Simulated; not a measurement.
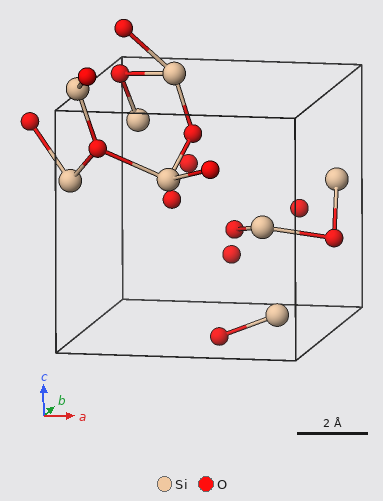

Starting frame of a dynamics run of an amorphous cell of composition Si$_{4}$O$_{7}$ (22 atoms in the cell). The picture is a ball-and-stick view of the simulation cell, seen slightly off an axis.

Level of theory: DFT PBE, scalar-relativistic, plane waves, PAW.

Input
```yaml
crystal:
  lattice:
    - [7.084207, 0.066361, 0.097276]
    - [0.066361, 6.97409, -0.035855]
    - [0.097276, -0.035855, 7.132386]
  atoms:
    - { symbol: Si, position: [0.4444389063, 0.168608384, 0.1253404172] }
    - { symbol: Si, position: [0.4650693483, 0.0041712882, 0.7244609515] }
    - { symbol: Si, position: [0.7664022634, 0.5453693432, 0.0559186317] }
    - { symbol: Si, position: [0.2254015345, 0.4112332012, 0.8725860923] }
    - { symbol: Si, position: [0.9966164598, 0.6181890484, 0.6073633715] }
    - { symbol: Si, position: [0.1253673401, 0.8660734363, 0.1183141967] }
    - { symbol: Si, position: [0.0481525448, 0.0299305805, 0.7007156826] }
    - { symbol: Si, position: [0.7716217266, 0.3091413873, 0.4704253201] }
    - { symbol: O, position: [0.2339494904, 0.6190493322, 0.227435009] }
    - { symbol: O, position: [0.1981362324, 0.9034684707, 0.8666132542] }
    - { symbol: O, position: [0.4968655722, 0.8316001037, 0.2340429349] }
    - { symbol: O, position: [0.5923248816, 0.5353840535, 0.4056760059] }
    - { symbol: O, position: [0.5279025285, 0.5330232835, 0.9625944329] }
    - { symbol: O, position: [0.3571128611, 0.6943527603, 0.6355233786] }
    - { symbol: O, position: [0.7861097641, 0.8116554418, 0.4382917829] }
    - { symbol: O, position: [0.5174264975, 0.1845086284, 0.8762640352] }
    - { symbol: O, position: [0.1791336963, 0.308880313, 0.0855292606] }
    - { symbol: O, position: [0.8696060152, 0.0696275748, 0.9309136383] }
    - { symbol: O, position: [0.3987104189, 0.293535289, 0.5763034566] }
    - { symbol: O, position: [0.2582073661, 0.0830910358, 0.3253665121] }
    - { symbol: O, position: [0.0508545443, 0.3794182745, 0.4193831718] }
    - { symbol: O, position: [0.6958948969, 0.8019107185, 0.8176965027] }
  symmetry: { detect: false }
basis:
  ecutwfc: 320
  xc_grid: 1
kpoints:
  mp_grid: { grid: [1, 1, 1], shift: [0.25, 0.25, 0.25] }
hamiltonian:
  xc: pbe
scf:
  occupations: { method: fermi_dirac, width: 0.3447 }
  lower_state_search: "off"
  convergence: { dr2_threshold: 1.0e-05 }
output:
  forces: true
  stress: true
md:
  timestep: 2.0
  n_steps: 24
  ensemble: nvt_langevin
  friction: 0.03
  temperature: 4000.0
  initial_velocities: maxwell_boltzmann
  seed: 87093
```

Run as
```bash
dft run input.yaml --threads 2 --pin off --max-ram 5120MiB --backend cpu --events-out ev --progress --plain --runs-dir out
```

Q: What does the trajectory do?

A: Over the second half the temperature averages 6091 K (spread ±671 K). That is above the set 4000 K, because the structure releases potential energy faster than the thermostat removes it. The potential energy still changes at the end, so equilibrium isn't shown. The potential energy in the second half lies on average 841 meV per atom below the first frame. The mean pressure there is 5.3 GPa. In the second half of the run the atoms are, in the root-mean-square, this far from where they began (common drift taken out): O 0.84 Å, Si 0.53 Å. The heavy atoms stay within a fraction of a molecule's size of their starting places; so short a run doesn't tell a liquid from a solid. Bond changes: 3 O–Si bonds form between 18 fs and 34 fs.

Along the run:

```json
{"time (fs)": "0.0", "potential energy (meV/atom)": "0.0", "T (K)": "3818", "p (GPa)": "-14.8"}
{"time (fs)": "4.0", "potential energy (meV/atom)": "-62.4", "T (K)": "5281", "p (GPa)": "-13.0"}
{"time (fs)": "8.0", "potential energy (meV/atom)": "-188.1", "T (K)": "6037", "p (GPa)": "-9.4"}
{"time (fs)": "12.0", "potential energy (meV/atom)": "-250.9", "T (K)": "5311", "p (GPa)": "-3.4"}
{"time (fs)": "16.0", "potential energy (meV/atom)": "-326.2", "T (K)": "5204", "p (GPa)": "0.9"}
{"time (fs)": "20.0", "potential energy (meV/atom)": "-553.9", "T (K)": "6528", "p (GPa)": "0.1"}
{"time (fs)": "24.0", "potential energy (meV/atom)": "-687.6", "T (K)": "7572", "p (GPa)": "1.7"}
{"time (fs)": "28.0", "potential energy (meV/atom)": "-696.0", "T (K)": "6282", "p (GPa)": "4.0"}
{"time (fs)": "32.0", "potential energy (meV/atom)": "-836.8", "T (K)": "6506", "p (GPa)": "3.7"}
{"time (fs)": "36.0", "potential energy (meV/atom)": "-852.4", "T (K)": "5535", "p (GPa)": "5.3"}
{"time (fs)": "40.0", "potential energy (meV/atom)": "-931.2", "T (K)": "5506", "p (GPa)": "6.0"}
{"time (fs)": "44.0", "potential energy (meV/atom)": "-927.2", "T (K)": "5536", "p (GPa)": "7.1"}
{"time (fs)": "48.0", "potential energy (meV/atom)": "-945.5", "T (K)": "5546", "p (GPa)": "8.2"}
```

The paths of the atoms:

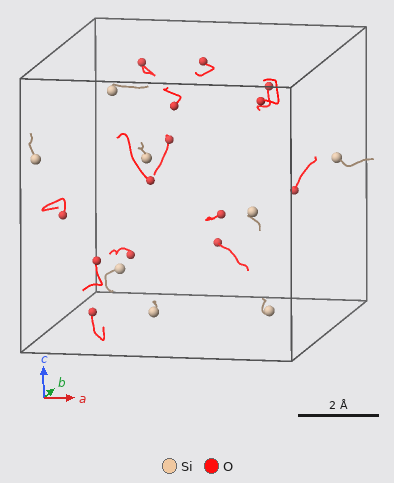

Limits of the set-up: the cutoff lies below the recommended one; the periodic images lie only 7.0 Å apart, so the values are limited by the cell's size.

Timing: the PBE dynamics run behind this (22 atoms in its input) needed 39 s of wall time on 2 threads of Arm Neoverse V2, with a peak memory of 0.4 GiB. The host was shared, and the program was a development build.
